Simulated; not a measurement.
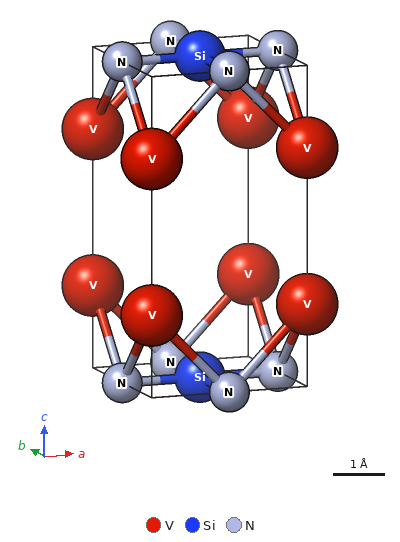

Figure 1. The structure (ball-and-stick view of the cell of the calculation, seen slightly off an axis).

Single-point calculation of V$_{2}$SiN$_{2}$

- system: V$_{2}$SiN$_{2}$ (P4/mmm, 5 atoms in the cell)
- method: DFT PBE, scalar-relativistic, plane waves, PAW, spin-polarised

The structure was made by a generator, so it may or may not be a known phase. Figures and captions count atoms from 1; the log counts them from 0 in places.

**What the program printed**
```
Engine: dft, x86_64-unknown-linux-gnu
Pseudopotentials: kind: paw
Pseudopotential: V, paw, valence charge 13, recommended cutoff 420 eV (normal), V.paw
Pseudopotential: Si, paw, valence charge 4, recommended cutoff 420 eV (normal), Si.paw
Pseudopotential: N, paw, valence charge 5, recommended cutoff 420 eV (normal), N.paw
Functional definition: PBE
  parameter kappa = 0.804
  parameter beta = 0.06672455060314922
  exchange = pbe_x(kappa = kappa, mu = beta*pi^2/3)
  correlation = pbe_c(beta = beta)
Crystal: 5 atoms, lattice volume = 69.241 Å³
Basis set: ecut = 420 eV, 1373 PW (Γ), exchange–correlation on 48×48×90 points (8 copies of the dense FFT grid, shifted against one another)
Bands: 27, of which v1, the nominal top of the filled ones, is band 20 counted from 1 (19 counted from 0)
Symmetry: 16 space group operations
Space group: P4/mmm (ITA 123), of the structure as read, at distance tolerance 4.1e-5 Å
Magnetic group: BNS 123.339 (UNI 999), of the structure as read, at distance tolerance 4.1e-5 Å
k-points: 30 of 144
Non-local potential: V, projectors of the file, l = 0: 3, l = 1: 2, l = 2: 3, l = 3: 1
Non-local potential: Si, projectors of the file, l = 0: 2, l = 1: 2, l = 2: 2
Non-local potential: N, projectors of the file, l = 0: 2, l = 1: 2, l = 2: 1
PAW form: soft (Blöchl's): semilocal exchange-correlation on the pseudo side does not see the compensation charge
PAW one-centre angular grid: V, 590 points (default); XC on 64 Gauss nodes
PAW one-centre angular grid: Si, 110 points (default); XC on 64 Gauss nodes
PAW one-centre angular grid: N, 110 points (default); XC on 64 Gauss nodes
Initial density: superposition of atomic densities (chi_scale 0.1, normalization cell, long waves kept (reshape's long-wave potential 0.66 eV rms))
Starting moments: Σ|m| = 4 μB on 2 of 5 sites
Initial wavefunctions: pseudopotential atomic-orbital guess
Functional: x = pbe(κ = 0.804, μ = 0.2195149727645171), c = pbe(β = 0.06672455060314922)
SCF iter   1: F=—  HF=-7226.815671 eV  |F-HF|=—  |Δ(HF+E_count)|=         —  Δρ=9.42e-2 (↑9.42e-2 ↓4.35e-2)  dr2=1.54e1  dr2_m=7.63e-1  M=5.507 μB ∫|m|=5.756 μB  β_m=1.00  ethr=3.10e-3  ⟨swp⟩=5.1  Hψ=6499  notcnv=0
preconditioner: auto → Kerker (q_TF=auto, 2.490 Å⁻¹)  [metal: Δε(μ)=0.016 eV  Ē_g=6.684 eV  σ=0.100 eV  W_gap=0.09  n_scr=16 (ndim 8)  ℏωp=21.9 eV  f_vac=0.002  D(μ)=4.03/eV (n_scr^D=38)]
spin=Collinear: Kerker preconditioning applied to the charge; magnetization (m = ρ↑ − ρ↓) channel mixes plain (no charge-response kernel on spin).
SCF iter   2: F=—  HF=-7225.263530 eV  |F-HF|=—  |Δ(HF+E_count)|=    1.55e0  Δρ=3.14e-2 (↑3.07e-2 ↓3.14e-2)  dr2=2.69e0  dr2_m=7.24e-2  M=5.246 μB ∫|m|=5.611 μB  β_m=0.30  ethr=3.10e-3  ⟨swp⟩=2.5  Hψ=3577  notcnv=0  defer=59
SCF iter   3: F=—  HF=-7224.926820 eV  |F-HF|=—  |Δ(HF+E_count)|=   3.37e-1  Δρ=1.99e-2 (↑1.98e-2 ↓1.99e-2)  dr2=1.55e0  dr2_m=4.40e-2  M=5.219 μB ∫|m|=5.616 μB  β_m=0.30  ethr=3.10e-3  ⟨swp⟩=2.0  Hψ=2944  notcnv=0  defer=78
SCF iter   4: F=—  HF=-7224.683770 eV  |F-HF|=—  |Δ(HF+E_count)|=   2.43e-1  Δρ=1.53e-2 (↑1.53e-2 ↓8.62e-3)  dr2=5.25e-1  dr2_m=5.75e-2  M=5.111 μB ∫|m|=5.505 μB  β_m=0.30  ethr=3.10e-3  ⟨swp⟩=2.0  Hψ=2601  notcnv=0  defer=81
SCF iter   5: F=—  HF=-7224.640373 eV  |F-HF|=—  |Δ(HF+E_count)|=   4.34e-2  Δρ=6.51e-3 (↑5.03e-3 ↓6.51e-3)  dr2=2.86e-2  dr2_m=1.35e-2  M=5.192 μB ∫|m|=5.568 μB  β_m=1.00  ethr=1.31e-3  ⟨swp⟩=2.2  Hψ=2586  notcnv=0  defer=78
SCF iter   6: F=—  HF=-7224.668796 eV  |F-HF|=—  |Δ(HF+E_count)|=   2.84e-2  Δρ=3.03e-3 (↑2.68e-3 ↓3.03e-3)  dr2=1.88e-2  dr2_m=4.08e-4  M=5.227 μB ∫|m|=5.621 μB  β_m=1.00  ethr=7.16e-5  ⟨swp⟩=2.1  Hψ=2398  notcnv=0  defer=78
SCF iter   7: F=—  HF=-7224.668075 eV  |F-HF|=—  |Δ(HF+E_count)|=   7.20e-4  Δρ=2.31e-3 (↑2.31e-3 ↓9.34e-4)  dr2=5.67e-3  dr2_m=7.28e-4  M=5.264 μB ∫|m|=5.672 μB  β_m=1.00  ethr=4.71e-5  ⟨swp⟩=3.0  Hψ=2980  notcnv=0  defer=78
SCF iter   8: F=—  HF=-7224.668966 eV  |F-HF|=—  |Δ(HF+E_count)|=   8.91e-4  Δρ=7.12e-4 (↑7.12e-4 ↓6.67e-4)  dr2=1.07e-3  dr2_m=1.40e-5  M=5.264 μB ∫|m|=5.676 μB  β_m=1.00  ethr=1.42e-5  ⟨swp⟩=1.6  Hψ=1621  notcnv=0  defer=78
SCF iter   9: F=—  HF=-7224.669741 eV  |F-HF|=—  |Δ(HF+E_count)|=   7.74e-4  Δρ=8.28e-4 (↑8.28e-4 ↓4.75e-4)  dr2=1.21e-3  dr2_m=2.91e-5  M=5.262 μB ∫|m|=5.672 μB  β_m=0.30  ethr=2.67e-6  ⟨swp⟩=2.0  Hψ=2069  notcnv=0  defer=78
Mixer restart at iter 9: flushing history
spin-set hold released at iteration 9 (site moments contracting): the magnetisation degrees of freedom join the quasi-Newton model from the next iteration; the mixer history was flushed
SCF iter  10: F=—  HF=-7224.670524 eV  |F-HF|=—  |Δ(HF+E_count)|=   7.84e-4  Δρ=2.83e-4 (↑2.83e-4 ↓2.65e-4)  dr2=1.51e-4  dr2_m=6.21e-6  M=5.266 μB ∫|m|=5.677 μB  β_m=0.52  ethr=2.67e-6  ⟨swp⟩=1.8  Hψ=1702  notcnv=0  defer=78
SCF iter  11: F=—  HF=-7224.671347 eV  |F-HF|=—  |Δ(HF+E_count)|=   8.23e-4  Δρ=4.04e-4 (↑4.04e-4 ↓2.12e-4)  dr2=2.78e-4  dr2_m=9.74e-6  M=5.266 μB ∫|m|=5.677 μB  β_m=0.51  ethr=3.79e-7  ⟨swp⟩=2.0  Hψ=2771  notcnv=0  defer=77
SCF iter  12: F=—  HF=-7224.671394 eV  |F-HF|=—  |Δ(HF+E_count)|=   4.69e-5  Δρ=1.24e-4 (↑1.24e-4 ↓5.49e-5)  dr2=5.69e-6  dr2_m=3.78e-6  M=5.269 μB ∫|m|=5.681 μB  β_m=0.76  ethr=3.79e-7  ⟨swp⟩=2.1  Hψ=2013  notcnv=0  defer=77
SCF iter  13: F=—  HF=-7224.671924 eV  |F-HF|=—  |Δ(HF+E_count)|=   5.30e-4  Δρ=3.39e-5 (↑3.39e-5 ↓2.01e-5)  dr2=1.67e-6  dr2_m=1.12e-7  M=5.269 μB ∫|m|=5.681 μB  β_m=0.84  ethr=1.42e-8  ⟨swp⟩=2.0  Hψ=2753  notcnv=0  defer=77
SCF iter  14: F=—  HF=-7224.671925 eV  |F-HF|=—  |Δ(HF+E_count)|=   2.43e-7  Δρ=7.59e-6 (↑7.59e-6 ↓7.39e-6)  dr2=2.18e-7  dr2_m=5.57e-9  M=5.269 μB ∫|m|=5.681 μB  β_m=0.92  ethr=4.18e-9  ⟨swp⟩=2.1  Hψ=1992  notcnv=0  defer=77
SCF iter  15: F=—  HF=-7224.671925 eV  |F-HF|=—  |Δ(HF+E_count)|=   8.25e-8  Δρ=1.14e-5 (↑1.14e-5 ↓3.01e-6)  dr2=1.45e-7  dr2_m=1.71e-8  M=5.269 μB ∫|m|=5.681 μB  β_m=0.96  ethr=2.50e-10  ⟨swp⟩=7.4  Hψ=6343  notcnv=0
SCF iter  16: F=-7224.671925 eV  HF=-7224.671925 eV  |F-HF|=1.66e-10  |Δ(HF+E_count)|=   7.14e-9  Δρ=1.81e-6 (↑1.81e-6 ↓1.06e-6)  dr2=3.93e-9  dr2_m=5.43e-10  M=5.269 μB ∫|m|=5.681 μB  ethr=2.50e-10  ⟨swp⟩=4.2  Hψ=4829  notcnv=0
SCF 1 converged in 16 iterations: F = -7224.671925 eV  dr2 = 3.93e-9
  greatest PAW one-centre occupation: 0.999 electrons in one spin orbital (limit 2), on the V atom at site 1 (counted from 0), in its partial waves of l = 0
```

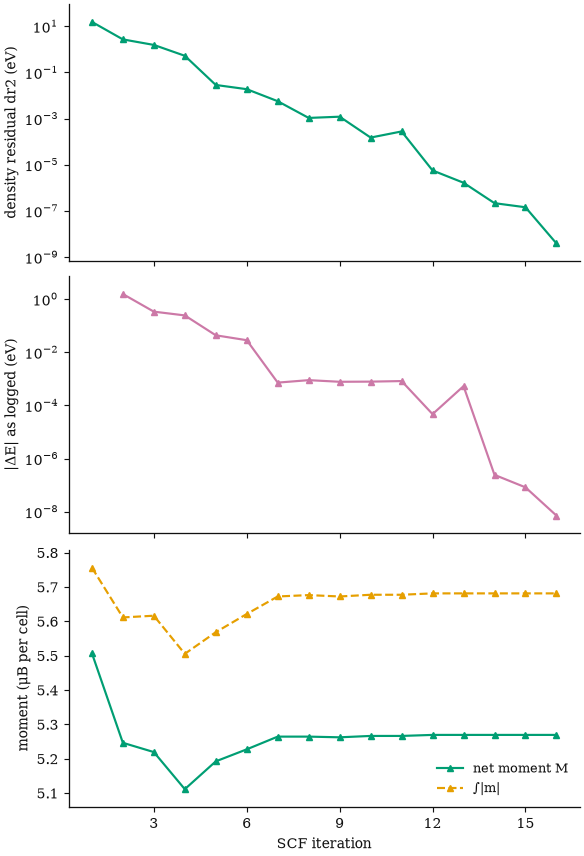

Figure 2. Convergence of the self-consistent field: density residual dr2, size of the energy change and magnetic moment against the SCF iteration. The residual falls almost steadily, with no more than small rises. The net moment goes from 5.5 to 5.3 μB per cell.

```
SCF converged after 16 iterations
Magnetization: 5.2693 μB (22.6347 up, 17.3653 down)
Absolute magnetization: 5.6824 μB (∫|ρ↑−ρ↓|, with the PAW one-centre terms)
Spin contamination: 0.1239 ħ² per cell (⟨S²⟩ above its minimum at these occupations)
Per-site moments (μB) at R_I (Å): [(2.0666200209087293, 0.9599909706542519), (2.06662002090873, 0.959990970654252), (-0.001364558955713918, 0.6758145549375), (-0.07072051554261356, 0.6758145549375), (-0.07072051554261345, 0.6758145549375)]
Free energy (F): -7224.671925 eV
Harris-Foulkes:  -7224.671925 eV  (|F-HF|=1.66e-10)
Internal energy: -7224.656839 eV  (E = F + TS)
E sigma→0 (E₀):  -7224.664382 eV
Entropy (-TS):   -0.015086 eV (-3.017 meV/atom)
Fermi energy:    10.369847 eV
--- Per-component energies (eV) ---
  E_band       = -447.898739
  E_kinetic    = 989.836147
  E_local      = -3650.716451  (includes V_loc(G=0)·N_el)
  E_nonlocal   = 38.675398
  E_hartree    = 1575.931710
  E_xc         = -436.384043
  E_vxc        = -530.359088  (∫ρ·V_xc dr)
  E_paw        = -3000.888106  (= ΣΔE_a)
  E_vpaw       = -447.197882  (= ΣTr[D̂ρ^β])
  E_aug_tail   = 0.000757  (compensation charges beyond the density's cutoff)
  E_ewald      = -2741.112251
  E_smearing   = -0.015086  (= −TS)
  E_closure    = 0.000000  (closes the sum)
  Σ components = -7224.671925   (vs F -7224.671925, Δ=0.00e0)
--- Forces (eV/Å), atoms counted from 1 ---
  atom   1  V      0.00000000     0.00000000    -1.51897421
  atom   2  V      0.00000000     0.00000000     1.51897421
  atom   3  Si     0.00000000    -0.00000000     0.00000000
  atom   4  N      0.00000000     0.00000000     0.00000000
  atom   5  N      0.00000000     0.00000000     0.00000000
  max |Σ_I F_I| component: 9.07e-30 eV/Å
--- Stress (GPa, compression-positive) ---
       34.633328       0.000000       0.000000
        0.000000      34.633328       0.000000
        0.000000       0.000000     -24.495520
  P = ⅓ Tr σ = 14.9237 GPa (149.237 kbar)
--- Band table (eV; the first three rows and the last of 60) ---
  k-point 0 ↑: bands = ["-54.9050", "-54.8986", "-28.8651", "-28.7778", "-28.7230", "-28.7230", "-28.7148", "-28.7148", "-9.7220", "-3.6113", "1.2093", "1.2093", "1.6815", "6.2582", "6.3672", "8.0862", "8.3173", "8.3173", "9.3073", "9.5394", "10.1219", "10.2565", "10.2565", "10.2674", "11.6498", "11.7410", "11.7410"]
  k-point 1 ↑: bands = ["-54.9041", "-54.8995", "-28.8524", "-28.7906", "-28.7218", "-28.7218", "-28.7160", "-28.7160", "-9.7202", "-3.6111", "1.2102", "1.2102", "1.6173", "6.2375", "6.7195", "8.0882", "8.3510", "8.3510", "9.3724", "9.3835", "10.0873", "10.0873", "10.1352", "10.2535", "11.5874", "11.9362", "11.9362"]
  k-point 2 ↑: bands = ["-54.9025", "-54.9011", "-28.8239", "-28.8193", "-28.7192", "-28.7192", "-28.7186", "-28.7186", "-9.7183", "-3.6109", "1.2112", "1.2112", "1.5568", "6.2171", "7.2256", "7.9500", "8.3881", "8.3881", "9.2147", "9.4631", "9.9395", "9.9395", "10.1529", "10.2353", "11.5207", "11.9872", "12.1098"]
  k-point 29 ↓: bands = ["-52.5953", "-52.5940", "-26.6827", "-26.6794", "-26.4306", "-26.4306", "-26.4270", "-26.4270", "-6.5450", "-6.5450", "-2.6636", "1.6298", "4.9897", "4.9897", "7.3076", "7.6894", "10.7975", "10.8511", "11.4403", "11.4403", "11.8260", "12.4385", "12.4385", "13.0321", "13.2135", "13.7445", "14.5479"]
--- Löwdin populations: 5 sites ---
  site symbol       q [e]    m [muB]
     0      V     12.4234     2.7258
     1      V     12.4234     2.7258
     2     Si      2.8934    -0.0199
     3      N      5.8897    -0.1051
     4      N      5.8897    -0.1051
  spilling = 0.012011 (of n_electrons = 40.000000)
```

**File populations.tsv**
```
# site	symbol	l	j	q_up	q_dn
# orbitals = lowdin
# n_electrons = 40.000000
# spilling = 0.012011
0	V	0_3S	-	0.996029	0.996079
0	V	0_4S	-	0.361891	0.276539
0	V	1_3P	-	2.996548	2.995319
0	V	2_3D	-	3.220118	0.580839
1	V	0_3S	-	0.996029	0.996079
1	V	0_4S	-	0.361891	0.276539
1	V	1_3P	-	2.996548	2.995319
1	V	2_3D	-	3.220118	0.580839
2	Si	0_3S	-	0.361513	0.366145
2	Si	1_3P	-	1.075226	1.090499
3	N	0_2S	-	0.727564	0.723366
3	N	1_2P	-	2.164730	2.274073
4	N	0_2S	-	0.727564	0.723366
4	N	1_2P	-	2.164730	2.274073
```

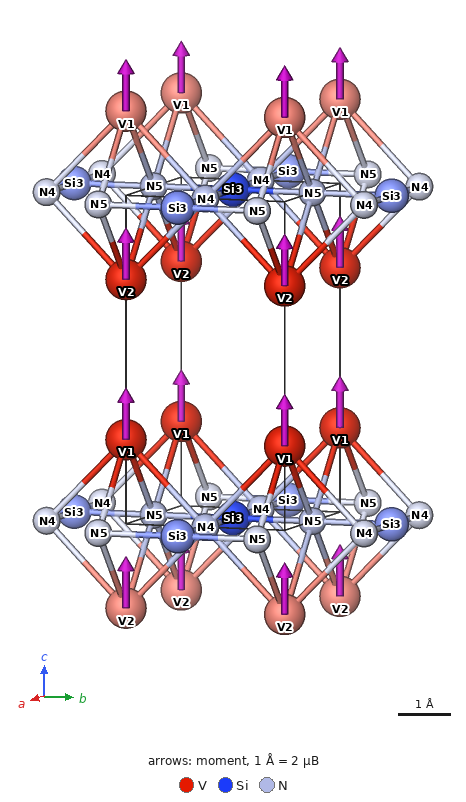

Figure 3. Magnetic moments of the sites as pink arrows (ball-and-stick view of the cell of the calculation, seen slightly off an axis; neighbours outside the cell are drawn fainter; atoms are numbered from 1 in the order of the input); small moments hardly show. The run is collinear, so the axis drawn is arbitrary. Site moments: V1, V2 (2.07 μB); N4, N5 (−0.07 μB). They are counted near the atoms and needn't add up to the moment of the cell.

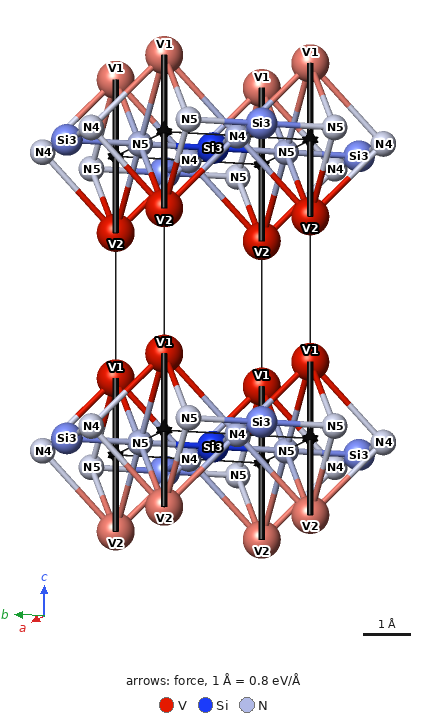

Figure 4. Forces on the atoms as black arrows (ball-and-stick view of the cell of the calculation, seen at an oblique angle; neighbours outside the cell are drawn fainter; atoms are numbered from 1 in the order of the input). The largest act on V1, V2 (1.52 eV/Å). The geometry is not a stationary point of this energy.

This output came from the following input.

**Input**
```yaml
crystal:
  lattice:
    - [3.27667663, 0.0, 0.0]
    - [0.0, 3.27667663, 0.0]
    - [0.0, 0.0, 6.44902087]
  atoms:
    - { symbol: V, position: [0.0, 0.0, 0.25629617], spin: 2.0 }
    - { symbol: V, position: [0.0, 0.0, 0.74370383], spin: 2.0 }
    - { symbol: Si, position: [0.5, 0.5, 0.0] }
    - { symbol: "N", position: [0.0, 0.5, 0.0] }
    - { symbol: "N", position: [0.5, 0.0, 0.0] }
basis:
  ecutwfc: 420
kpoints:
  mp_grid: { grid: [6, 6, 4] }
hamiltonian:
  xc: pbe
scf:
  occupations: { method: gaussian, width: 0.1 }
  lower_state_search: "off"
output:
  forces: true
  stress: true
  eigenvalues: true
  populations: true
magnetization:
  spin_polarized: true
```

Launched with:
```bash
dft run input.yaml --threads 1 --pin off --max-ram 2560MiB --backend cpu --events-out ev --progress --plain --runs-dir out
```

**Summary**

| quantity | value |
| --- | --- |
| outcome | converged |
| space group (tolerance 0.01 Å) | P4/mmm (123) |
| electrons treated | 40 |
| free energy | −7224.6719 eV |
| Fermi energy | 10.370 eV |
| gap on the k-point mesh | none (metallic) |
| net moment of the cell | 5.27 μB |
| integrated absolute moment | 5.68 μB |
| pressure | 14.92 GPa |
| largest force (length of the vector) | 1.519 eV/Å |
| hardware | 1 thread of Intel Xeon @ 2.90GHz (Ice Lake), 64 GiB of memory available, shared host |
| wall time | 7.9 s |
| peak memory | 0.42 GiB |
